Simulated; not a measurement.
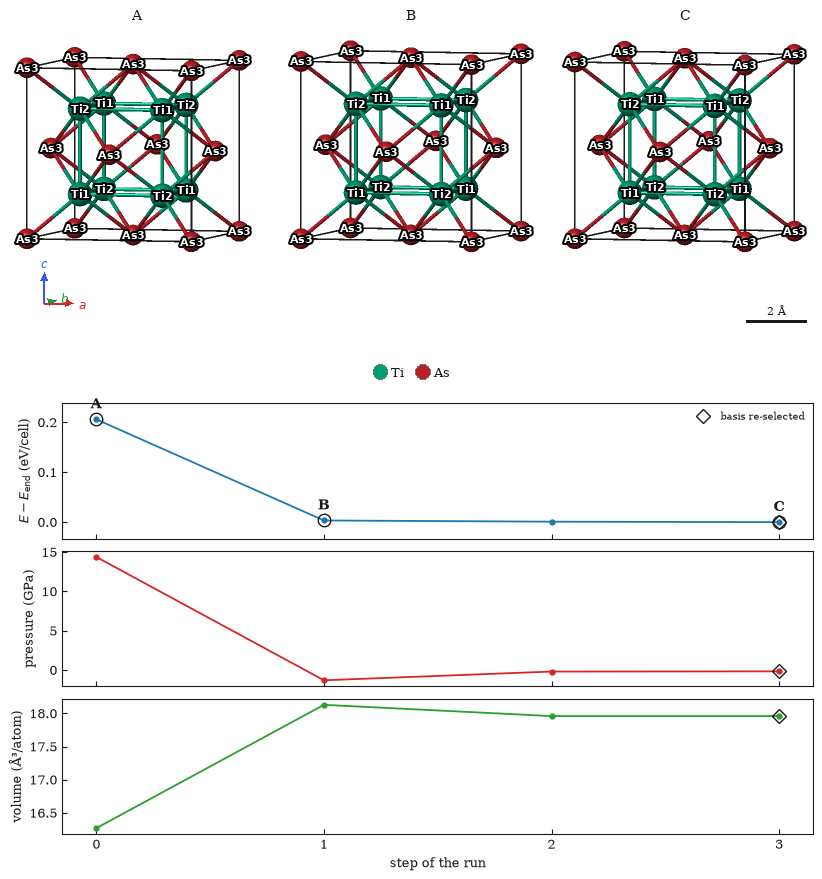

Frames of a relaxation of a crystal of Ti₂As (built on the fluorite_225 type) (coarse preliminary run), marked on the history of the run. Style: ball-and-stick. Shown: the conventional cell (4 times the calculation's cell), from a free direction. Lengths and directions refer to the drawn axes.

Case: fluorite type (Fm-3m, No. 225).

Method: DFT PBE, scalar-relativistic, plane waves, PAW. (plane-wave cutoff 420 eV; k-point mesh 6 × 6 × 6; occupations gaussian; smearing width 0.1 eV; no spin polarisation; cell and atoms relaxed; force threshold 0.04 eV/Å; at most 70 steps)

Describe the path.

Answer. The atoms keep their places relative to the cell (all moves are under 0.005 Å). The volume changes by +10.4 %, with a = b = c 5.801 → 5.996 Å (+3.3 %). Some distances before and after: Ti1–Ti2 2.901 → 2.998 Å, Ti1–As3 2.512 → 2.596 Å. The space group stays Fm-3m (No. 225). The energy falls by 0.206 eV per cell of the calculation in 2 accepted moves (3 points after the start). All forces vanish by symmetry, so only the cell relaxes. The pressure goes from 14.38 to −0.16 GPa. The SCF was repeated once at an unchanged geometry on a basis and grid sized afresh for the cell, which shifted the energy by 0.9 meV per cell of the calculation at most. From step 0 to 1: volume +11.4 %, energy −0.203 eV per cell of the calculation. From step 1 to 3: volume −0.9 %, energy −3.3 meV per cell of the calculation.

The PBE cell relaxation behind this (3 atoms in its input) took 6.5 s on one thread of Arm Neoverse V1, with a peak memory of 0.33 GiB. Launch command: `dft run input.yaml --threads 1 --pin off --max-ram 2560MiB --backend cpu --events-out ev --progress --plain --runs-dir out`. The host was shared, so the time is rough. The program was a development build.
